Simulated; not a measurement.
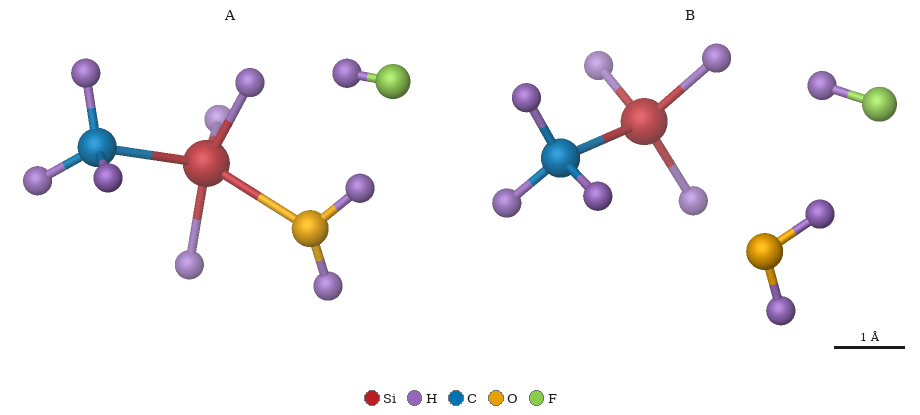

Two geometries of CH9FOSi (started from a transition state, displaced along its imaginary mode), drawn at one scale. One is the start of a relaxation, the other its converged end. Style: ball-and-stick. Shown at a tilt.

Method: RKS PBE0-D4/def2-TZVP. Set-up: force threshold 0.005 eV/Å; at most 200 steps.

Question: Which geometry has the lower energy?

Answer: Structure B is the relaxed one. Over 31 accepted moves (37 points after the start) the energy falls by 3.406 eV. Largest force component: 19 eV/Å at the start, 0.003 eV/Å at the end. The line search rejected the trial steps at points 4, 11, 16, 21, 29, 31 of the run, counted from 0. The atom that moves furthest after the best rigid fit is an H atom (1.40 Å). By element the largest moves are H 1.40 Å, O 1.09 Å, Si 0.80 Å, F 0.68 Å, C 0.18 Å. Among the contacts that change: O–Si 1.932 → 3.397 Å, F–H 0.728 → 0.934 Å, H–Si 1.569 → 1.484 Å, H–Si 1.501 → 1.488 Å. Bonds break, among them: O–Si (1.93 → 3.40 Å). Bond angles that change, for instance: H–Si–H 161.0° → 107.6°, H–Si–C 91.0° → 110.1°, H–Si–C 99.1° → 113.4°. Cost: 55 s on 8 threads of Arm Neoverse V1 (shared host).
